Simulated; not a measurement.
# Ag wire along [100], 4 atoms a period: bands by functional and under strain, part 2 of 3

What gap, if any, does the Ag wire along [100], 4 atoms a period have, and how does it change with the functional and under strain?

DFT PBE, plane waves, PAW; relaxation of a wire's period (the session's first sound run).

So far. Step 2 (Relaxing the period): The cell's length comes to 2.806 Å with spin left out. That is -32 % against the start, more than a small adjustment. 4 contacts a cell pass between under 1.1 and over 1.27 times the sum of covalent radii, so the wire has rearranged from the shape that names it.

### 3. The wire at its relaxed period

This step: DFT PBE, plane waves, PAW; channels and complex bands of a perfect wire.

At the relaxed period the Bloch states of the perfect wire are found at each energy: those that move forward count the open channels, and those that decay describe how a disturbance dies away inside the wire itself. An energy step of 0.035 eV is under the 0.039 eV that the program asks for its thermal average at 300 K.

The input, input.yaml:

```yaml
crystal:
  lattice:
    - [8.875, 0.0, 0.0]
    - [0.0, 8.875, 0.0]
    - [0.0, 0.0, 2.8060913167]
  atoms:
    - { symbol: Ag, position: [0.361561865, 0.361561865, 0.0] }
    - { symbol: Ag, position: [0.638438135, 0.638438135, 0.0] }
    - { symbol: Ag, position: [0.361561865, 0.638438135, 0.5] }
    - { symbol: Ag, position: [0.638438135, 0.361561865, 0.5] }
kpoints:
  mp_grid: { grid: [1, 1, 29] }
  band_path: { path: ["Γ", Z], npoints: 50 }
scf:
  occupations: { method: fermi_dirac, width: 0.05 }
hamiltonian:
  xc: pbe
output:
  transmission:
    e_range: [-2, 2]
    de: 0.035
    kmesh: [1, 1]
    reduced_basis: true
    leads: [[0, 0]]
  dos: { e_range: [-5, 4] }
  write_potential: true
  write_density: true
  volumetric_format: npy
  elf: true
```

On the command line:

```
$ dft run input.yaml --threads 8 --pin off --max-ram 16384MiB --backend cpu --events-out ev --progress --plain --runs-dir out
```

Numbers of over 12 decimals in the logs are rounded to 6 here.

Log:

```text
[...]
Crystal: 4 atoms, lattice volume = 221.024 Å³
Basis set: ecut = 420 eV, 4313 PW (Γ)
Bands: 46, of which v1, the nominal top of the filled ones, is band 38 counted from 1 (37 counted from 0)
Symmetry: 16 space group operations
[...]
k-points: 15 of 29
[...]
SCF iter   1: F=—  HF=-30359.391246 eV  |F-HF|=—  |Δ(HF+E_count)|=         —  Δρ=1.21e-3  dr2=5.26e-3  ethr=1.77e-3  ⟨swp⟩=6.7  Hψ=2780  notcnv=0  defer=3
[...]
SCF iter   6: F=-30359.393703 eV  HF=-30359.393703 eV  |F-HF|=6.06e-8  |Δ(HF+E_count)|=   1.06e-6  Δρ=7.73e-6  dr2=9.01e-8  ethr=1.32e-10  ⟨swp⟩=7.9  Hψ=2754  notcnv=0
SCF 1 converged in 6 iterations: F = -30359.393703 eV  dr2 = 9.01e-8
[...]
NSCF: frozen V_eff on 51 k-points
transmission: 4 of 24 steps passed
transmission: 8 of 24 steps passed
[...]
transmission: 24 of 24 steps passed
WARN: The output density's exchange-correlation potential varies sharply where the density is thin. Do not read a vacuum level from v_tot or v_xc, or from such a field of the output density. On a cell that repeats whose density bears no net charge and no dipole along the vacuum's axis use v_es (v_loc + v_h of the components); under efield.dipole_correction with no amplitude use v_es + v_field, which holds any externa [...]
SCF converged after 6 iterations
Free energy (F): -30359.393703 eV
[...]
Internal energy: -30359.380420 eV  (E = F + TS)
E sigma→0 (E₀):  -30359.387061 eV
Entropy (-TS):   -0.013283 eV (-3.321 meV/atom)
Fermi energy:    2.480142 eV
[...]
--- Band table (eV; the first three rows and the last of 15) ---
  k-point 0: bands = [... 34 lower, -0.3254, -0.2263, -0.1782, 1.0452, 1.0452, 3.4778, 3.5044, 3.5056, ... 4 higher]
  k-point 1: bands = [... 34 lower, -0.3386, -0.2407, -0.2037, 1.0720, 1.0720, 3.5017, 3.5445, 3.5522, ... 4 higher]
  k-point 2: bands = [... 34 lower, -0.3754, -0.2798, -0.2749, 1.1498, 1.1498, 3.5729, 3.6617, 3.6874, ... 4 higher]
  k-point 14: bands = [... 34 lower, -0.1681, -0.1681, 3.2964, 4.0846, 5.1429, 5.1429, 7.1625, 7.1625, ... 4 higher]
--- Transmission ---
  basis      : 681 plane waves across, 4 finite elements along
  points     : 1, standing for a mesh of 1 x 1
  filling    : by the input's occupations and mesh, since the crystals that have channels conduct as metals do. If one of these is a semiconductor, that mesh has misplaced its level
  energies   : 115 from -2.000000 to 1.990000 eV about the Fermi level, 0.035000 eV apart; the leads are filled to 0.000000 eV, and channels, transmission and decay are at -0.005000 eV
  crystal 0  : Ag4, at the sites [0, 0], period 2.8061 Å: whole cells are its period
    offset         : up to 0.0000 Å between an atom of the period and one for which it stands
    filled         : 10.1 meV over the level at which it is neutral
    channels       : 3.000000e0 a spin
    conductance    : 2.9511e14 S/m² at 300 K; may be off by some 0.0 % by where its bands' edges are placed, 0.0 % from the distance to neutral
```

Run time: 40 s. Hardware: 8 threads of Arm Neoverse V2, shared host; peak memory 1.7 GiB.

In the SCF lines HF is the Harris–Foulkes energy and dr2 the Hartree energy of the density residual, in eV; the loop may stop once dr2 is under the threshold and the program's other checks hold. Hψ counts applications of the Hamiltonian.

This step gave:

* energy at zero smearing: -30359.3871 eV
* channels at the energy nearest the Fermi level, one spin: 3
* conductance of the lead as this run defines it: 3.000 G₀
* band gap: 0 eV

Open channels of the lead, one spin against energy, zero at the Fermi level:

```tsv
energy (eV)	open channels of the lead, one spin
-2.0000	1
-1.7550	1
-1.5100	1
-1.2650	3
-0.9850	3
-0.7400	3
-0.4950	3
-0.2500	3
-0.0050	3
0.2400	3
0.4850	3
0.7650	3
1.0100	4
1.2550	6
1.5000	6
1.7450	6
```

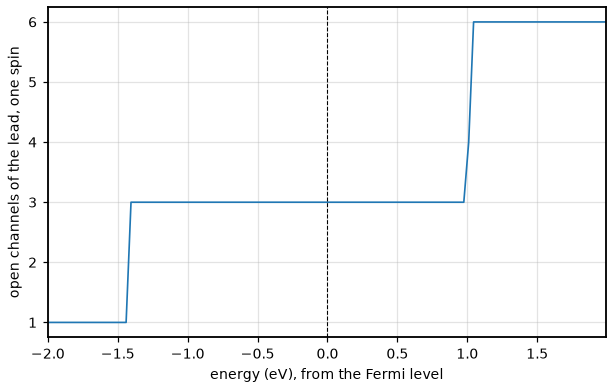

Open channels of the lead, one spin, plotted against energy.

The slowest values at each energy, most degenerate partners merged, listed up to 1.5 1/Å. The Im kz of the slowest decaying states by energy, zero at the Fermi level:

```tsv
energy (eV)	decay 1 (Å⁻¹)	decay 2 (Å⁻¹)	decay 3 (Å⁻¹)	decay 4 (Å⁻¹)
-2.000	0.310	0.318	0.377	0.379
-1.510	0.127	0.366	0.417	0.500
-0.985	0.378	0.421	0.568	0.598
-0.495	0.362	0.399	0.549	0.581
-0.005	0.322	0.351	0.470	0.581
0.485	0.248	0.269	0.348	0.569
1.010	0.0442	0.0459	0.544	0.819
1.500	0.506	0.845	0.874	0.961
```

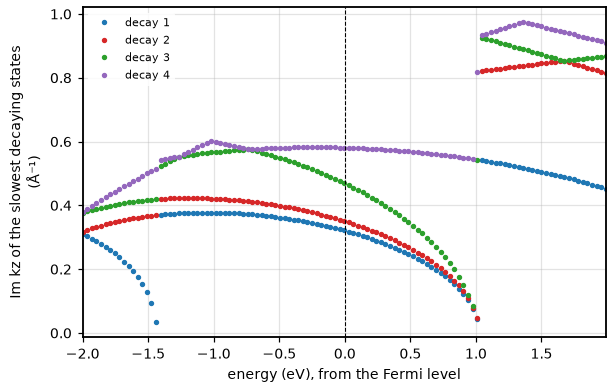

Im kz of the slowest decaying states, plotted against energy.

Electronic bands along the path, in eV, zero at the Fermi level:

```tsv
point	band 35	band 36	band 37	band 38	band 39	band 40	band 41	band 42
Γ	-2.81	-2.71	-2.66	-1.44	-1.44	1.00	1.02	1.03
Z	-2.64	-2.64	1.21	1.21	2.73	2.73	4.61	4.61
```

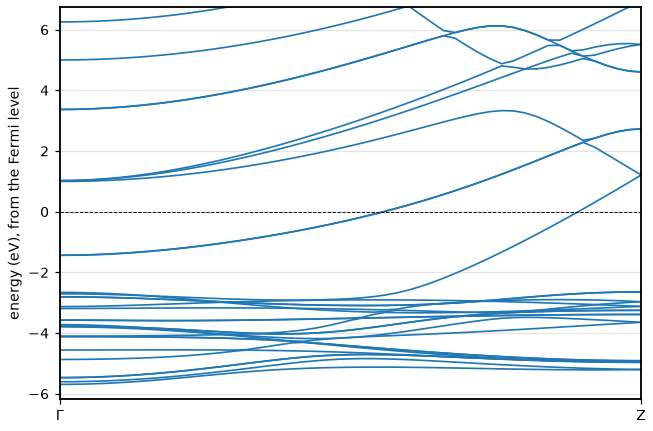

Electronic bands along the path.

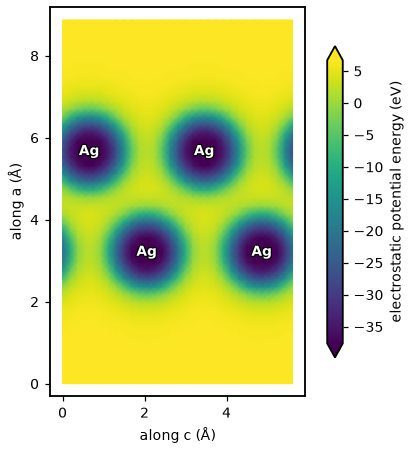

Electrostatic potential energy in the ca plane at fractional y = 0.362, with atoms of Ag within 0.2 Å of it. With pseudopotentials it is smooth inside the atoms' cores, unlike the true potential. The map starts off the cell's origin, so that atoms lie inside it.

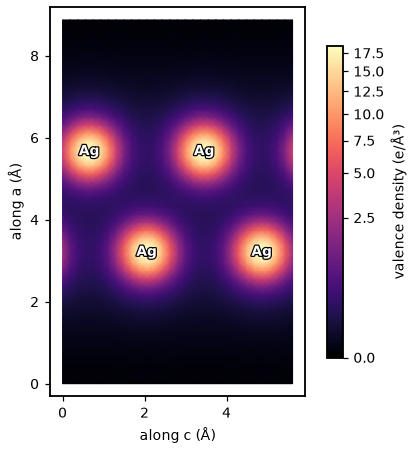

Valence density in the ca plane at fractional y = 0.362, with atoms of Ag within 0.2 Å of it. It is the smooth field of the valence electrons, not physical close to the nuclei. The map starts off the cell's origin, so that atoms lie inside it. The colour scale is stretched toward low values.

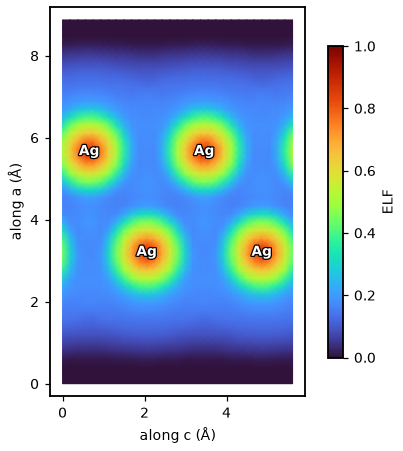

ELF in the ca plane at fractional y = 0.362, with atoms of Ag within 0.2 Å of it. It is the smooth field of the valence electrons, not physical close to the nuclei. The map starts off the cell's origin, so that atoms lie inside it.

By hand: the program gives 2.9511 × 10^14 S/m² over the cell's cross-section of 78.77 Å² = 7.877 × 10^-19 m², so one cell conducts 2.324 × 10^-4 S. Divided by G0 = 2e²/h = 7.748 × 10^-5 S this is 3.00 G0, a resistance of 4.30 kΩ.

At the computed energy nearest the Fermi level there are 3 channels a spin, and the thermal average gives 3.00 G₀.

### 4. Levels at the same atoms, level LDA, cutoff 420 eV

This step: DFT LDA, plane waves, PAW; bands of a perfect wire at the PBE geometry.

The atoms stay at the PBE geometry and the functional changes. At fixed atoms LDA and the gradient-corrected functionals usually give like bands; this run checks that. Against the first PBE run of this kind, the mesh along the wire has 22 points against 29.

input.yaml, the sections that differ from step 3:

```yaml
kpoints:
  mp_grid: { grid: [1, 1, 22] }
  band_path: { path: ["Γ", Z], npoints: 50 }
hamiltonian:
  xc: lda
# crystal, scf: as in step 3
# output: removed
```

Log:

```text
[...]
Crystal: 4 atoms, lattice volume = 221.024 Å³
Basis set: ecut = 420 eV, 4313 PW (Γ)
Bands: 46, of which v1, the nominal top of the filled ones, is band 38 counted from 1 (37 counted from 0)
Symmetry: 16 space group operations
[...]
k-points: 12 of 22
[...]
SCF iter   1: F=—  HF=-29828.307644 eV  |F-HF|=—  |Δ(HF+E_count)|=         —  Δρ=6.46e-3  dr2=7.78e-2  ethr=1.77e-3  ⟨swp⟩=6.7  Hψ=2231  notcnv=0  defer=1
[...]
SCF iter   7: F=-29828.288701 eV  HF=-29828.288701 eV  |F-HF|=8.48e-10  |Δ(HF+E_count)|=   2.88e-8  Δρ=1.06e-6  dr2=2.02e-9  ethr=1.11e-10  ⟨swp⟩=1.4  Hψ=1458  notcnv=0
SCF 1 converged in 7 iterations: F = -29828.288701 eV  dr2 = 2.02e-9
[...]
SCF converged after 7 iterations
Free energy (F): -29828.288701 eV
[...]
Internal energy: -29828.277215 eV  (E = F + TS)
E sigma→0 (E₀):  -29828.282958 eV
Entropy (-TS):   -0.011486 eV (-2.871 meV/atom)
Fermi energy:    2.046018 eV
[...]
--- Band table (eV; the first three rows and the last of 12) ---
  k-point 0: bands = [... 34 lower, -0.6513, -0.5497, -0.5034, 0.6304, 0.6304, 3.0494, 3.1328, 3.1848, ... 4 higher]
  k-point 1: bands = [... 34 lower, -0.6742, -0.5756, -0.5480, 0.6768, 0.6768, 3.0908, 3.2150, 3.2557, ... 4 higher]
  k-point 2: bands = [... 34 lower, -0.7345, -0.6664, -0.6413, 0.8085, 0.8085, 3.2133, 3.4481, 3.4591, ... 4 higher]
  k-point 11: bands = [... 34 lower, -0.4935, -0.4935, 3.2535, 3.2535, 4.7692, 4.7692, 6.6378, 6.6378, ... 4 higher]
```

Run time: 2.9 s. Hardware: 8 threads; peak memory 0.7 GiB.

Numbers from this step:

| Item | Value |
| --- | --- |
| energy at zero smearing | -29828.2830 eV |

The electronic bands at the labelled points (eV, zero at the Fermi level):

```tsv
point	band 36	band 37	band 38	band 39	band 40	band 41	band 42	band 43
Γ	-2.60	-2.55	-1.42	-1.42	1.00	1.09	1.14	3.49
Z	-2.54	1.21	1.21	2.72	2.72	4.59	4.59	5.55
```

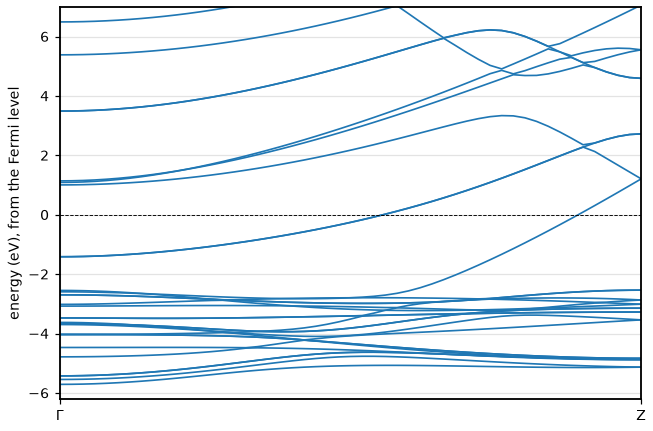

Electronic bands along the path.

Bands cross the Fermi level, as under PBE at the relaxed period.

### 5. Levels at the same atoms, level PBEsol, cutoff 420 eV

This step: DFT PBEsol, plane waves, PAW; bands of a perfect wire at the PBE geometry.

The atoms stay at the PBE geometry and the functional changes. At fixed atoms LDA and the gradient-corrected functionals usually give like bands; this run checks that. Against the first PBE run of this kind, the mesh along the wire has 22 points against 29.

Edit input.yaml of step 4 so:

```diff
@@ -16,2 +16,2 @@
 hamiltonian:
-  xc: lda
+  xc: pbesol
```

Log:

```text
[...]
Crystal: 4 atoms, lattice volume = 221.024 Å³
Basis set: ecut = 420 eV, 4313 PW (Γ)
Bands: 46, of which v1, the nominal top of the filled ones, is band 38 counted from 1 (37 counted from 0)
Symmetry: 16 space group operations
[...]
k-points: 12 of 22
[...]
--- Band table (eV; the first three rows and the last of 12) ---
  k-point 0: bands = [... 34 lower, -0.4084, -0.3083, -0.2603, 0.9148, 0.9148, 3.3601, 3.4014, 3.4530, ... 4 higher]
  k-point 1: bands = [... 34 lower, -0.4313, -0.3336, -0.3048, 0.9612, 0.9612, 3.4016, 3.4834, 3.5234, ... 4 higher]
  k-point 2: bands = [... 34 lower, -0.4915, -0.4227, -0.3974, 1.0931, 1.0931, 3.5243, 3.7165, 3.7256, ... 4 higher]
  k-point 11: bands = [... 34 lower, -0.2472, -0.2472, 3.5238, 3.5238, 5.0355, 5.0355, 6.9710, 6.9710, ... 4 higher]
[key lines of the parts left out:]
SCF converged after 7 iterations
Free energy (F): -30085.300769 eV
Fermi energy:    2.334129 eV
```

The job ended after 2.4 s (8 threads; peak memory 0.7 GiB; 17 s of CPU time).

The electronic bands at the labelled points (eV, zero at the Fermi level):

```tsv
point	band 36	band 37	band 38	band 39	band 40	band 41	band 42	band 43
Γ	-2.64	-2.59	-1.42	-1.42	1.03	1.07	1.12	3.48
Z	-2.58	1.19	1.19	2.70	2.70	4.64	4.64	5.58
```

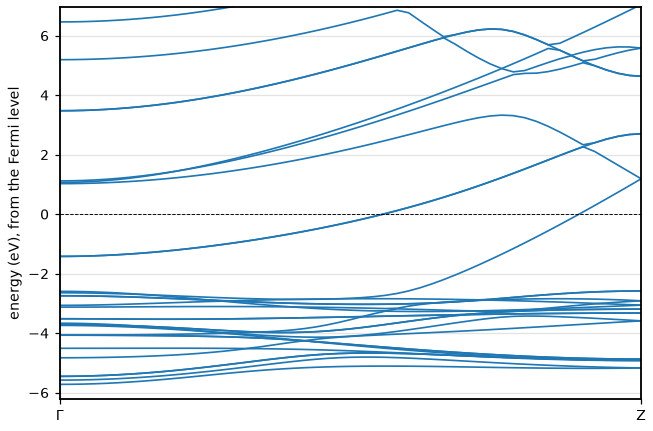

Electronic bands along the path.

Bands cross the Fermi level, as under PBE at the relaxed period.

### 6. Another level of theory, level r2SCAN, cutoff 500 eV

This step: DFT r2SCAN, plane waves, PAW; bands of a perfect wire at the PBE geometry.

The atoms stay at the PBE geometry and the functional changes. r2SCAN also reads the kinetic-energy density; it often gives larger moments and wider gaps than PBE, at a higher cost. Against the first PBE run of this kind, the cutoff is 500 eV against 420 and the mesh along the wire has 22 points against 29.

Edit input.yaml of step 5 so:

```diff
@@ -16,2 +16,2 @@
 hamiltonian:
-  xc: pbesol
+  xc: r2scan
```

Log:

```text
[...]
Crystal: 4 atoms, lattice volume = 221.024 Å³
Basis set: ecut = 500 eV, 5623 PW (Γ), exchange–correlation on 288×288×96 points (64 copies of the dense FFT grid, shifted against one another)
Bands: 46, of which v1, the nominal top of the filled ones, is band 38 counted from 1 (37 counted from 0)
Symmetry: 16 space group operations
[...]
k-points: 12 of 22
[...]
--- Band table (eV; the first three rows and the last of 12) ---
  k-point 0: bands = [... 34 lower, -0.6417, -0.5463, -0.4865, 0.9823, 0.9823, 3.5521, 3.5577, 3.6266, ... 4 higher]
  k-point 1: bands = [... 34 lower, -0.6644, -0.5679, -0.5293, 1.0299, 1.0299, 3.6007, 3.6329, 3.6962, ... 4 higher]
  k-point 2: bands = [... 34 lower, -0.7242, -0.6439, -0.6206, 1.1667, 1.1667, 3.7284, 3.8636, 3.8973, ... 4 higher]
  k-point 11: bands = [... 34 lower, -0.4655, -0.4655, 3.7750, 3.7750, 5.3611, 5.3611, 7.2924, 7.2924, ... 4 higher]
[key lines of the parts left out:]
SCF converged after 7 iterations
Free energy (F): -30412.366013 eV
Fermi energy:    2.490887 eV
```

The job ended after 5.1 s (8 threads; peak memory 1.2 GiB; 38 s of CPU time).

Bands cross the Fermi level, as under PBE at the relaxed period.

### 7. With spin-orbit coupling

This step: DFT PBE, plane waves, fully relativistic PAW; bands of a perfect wire with spin-orbit coupling.

Spin-orbit coupling mixes the spins and splits bands that cross or touch without it, so it can open or close channels. Fully relativistic datasets take the place of the scalar ones. Against the first PBE run of this kind, the mesh along the wire has 18 points against 29.

Edit input.yaml of step 6 so:

```diff
@@ -11,3 +11,3 @@
 kpoints:
-  mp_grid: { grid: [1, 1, 22] }
+  mp_grid: { grid: [1, 1, 18] }
   band_path: { path: ["Γ", Z], npoints: 50 }
@@ -16,2 +16,6 @@
 hamiltonian:
-  xc: r2scan
+  xc: pbe
+  pseudopotentials: { kind: paw_fr }
+magnetization:
+  noncollinear: true
+  spin_orbit: true
```

Log:

```text
[...]
non-collinear run that drives no moment, with spin-orbit: no starting moment large enough to seed its density (crystal.atoms[].spin), no starting occupations that ask for one, no magnetisation constraint and no magnetic field, so the semilocal B_xc is pinned to zero
Crystal: 4 atoms, lattice volume = 221.024 Å³
Basis set: ecut = 420 eV, 4313 PW (Γ)
Bands: 92, of which v1, the nominal top of the filled ones, is band 76 counted from 1 (75 counted from 0)
Symmetry: 16 space group operations + 16 with time reversal
[...]
k-points: 10 of 18
Projection manifold: j_resolved (fully-relativistic pseudo-atomic orbitals)
[...]
SCF iter   1: F=—  HF=-30369.327034 eV  |F-HF|=—  |Δ(HF+E_count)|=         —  Δρ=2.61e-2  dr2=2.22e0  dr2_m=0.00e0 (ungated)  ethr=2.89e-3  |M|=0.00e0 ∫|m|=0.00e0 μB  |m|>n=0.0e0 m-floor=0.0e0 τ_xc=0.0e0  β_m=1.00  ⟨swp⟩=3.7  Hψ=2904  notcnv=0
[...]
spin=Noncollinear: LDOS preconditioning applied to the charge; magnetization (m_x, m_y, m_z) channels mix plain (no charge-response kernel on spin).
SCF iter   2: F=—  HF=-30369.653894 eV  |F-HF|=—  |Δ(HF+E_count)|=   3.27e-1  Δρ=3.69e-2  dr2=3.29e0  dr2_m=0.00e0 (ungated)  ethr=2.89e-3  |M|=0.00e0 ∫|m|=0.00e0 μB  |m|>n=0.0e0 m-floor=0.0e0 τ_xc=0.0e0  β_m=0.57  ⟨swp⟩=3.5  Hψ=1009  notcnv=0  defer=18
[...]
SCF iter   8: F=-30368.766055 eV  HF=-30368.766055 eV  |F-HF|=2.76e-8  |Δ(HF+E_count)|=   2.40e-7  Δρ=3.69e-6  dr2=2.54e-8  dr2_m=0.00e0 (ungated)  ethr=1.32e-10  |M|=0.00e0 ∫|m|=0.00e0 μB  |m|>n=0.0e0 m-floor=0.0e0 τ_xc=0.0e0  ⟨swp⟩=11.7  Hψ=1979  notcnv=0
SCF 1 converged in 8 iterations: F = -30368.766055 eV  dr2 = 2.54e-8
[...]
SCF converged after 8 iterations
Magnetization: |M| = 0.0000 μB,  M = (+0.0000, +0.0000, +0.0000) μB
Absolute magnetization: 0.0000 μB (∫|m|)
  site 0: m = (+0.0000, +0.0000, +0.0000) μB, |m| = 0.0000 μB  (R = 1.16 Å)
  site 1: m = (+0.0000, +0.0000, +0.0000) μB, |m| = 0.0000 μB  (R = 1.16 Å)
  site 2: m = (+0.0000, +0.0000, +0.0000) μB, |m| = 0.0000 μB  (R = 1.16 Å)
  site 3: m = (+0.0000, +0.0000, +0.0000) μB, |m| = 0.0000 μB  (R = 1.16 Å)
Free energy (F): -30368.766055 eV
[...]
Internal energy: -30368.743981 eV  (E = F + TS)
E sigma→0 (E₀):  -30368.755018 eV
Entropy (-TS):   -0.022074 eV (-5.518 meV/atom)
Fermi energy:    2.472251 eV
[...]
--- Band table (eV; the first three rows and the last of 10) ---
  k-point 0: bands = [... 72 lower, -0.1347, -0.1347, 1.0128, 1.0128, 1.1037, 1.1037, 3.4358, 3.4358, ... 12 higher]
  k-point 1: bands = [... 72 lower, -0.1717, -0.1717, 1.0817, 1.0817, 1.1705, 1.1705, 3.5137, 3.5137, ... 12 higher]
  k-point 2: bands = [... 72 lower, -0.2628, -0.2628, 1.2748, 1.2748, 1.3584, 1.3584, 3.7101, 3.7101, ... 12 higher]
  k-point 9: bands = [... 72 lower, 3.6928, 3.6928, 3.6928, 3.6928, 5.2002, 5.2002, 5.2002, 5.2002, ... 12 higher]
```

Wall time 31 s (8 threads); peak memory 2.4 GiB.

This step gave:

```yaml
energy_at_zero_smearing: -30368.7550 eV
```

The electronic bands at the labelled points (eV, zero at the Fermi level):

```tsv
point	band 73	band 74	band 75	band 76	band 77	band 78	band 79	band 80
Γ	-2.61	-2.61	-1.46	-1.46	-1.37	-1.37	0.96	0.96
Z	1.22	1.22	1.22	1.22	2.73	2.73	2.73	2.73
```

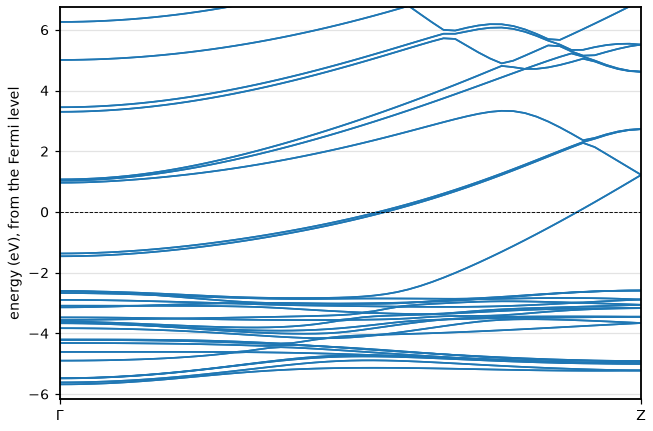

Electronic bands along the path.

Bands cross the Fermi level, as under PBE at the relaxed period, with no moment.

[end of part 2 of 3]

[Logs are printed without paths, hosts, clocks, repeated set-up lines and the standing remarks that a program may print on its own settings, such as how far it seeks lower states.]

[Hosts, paths, dates, database ids (printed as entryN), source tags and the programs' standing remarks are cut or masked in the printed files.]
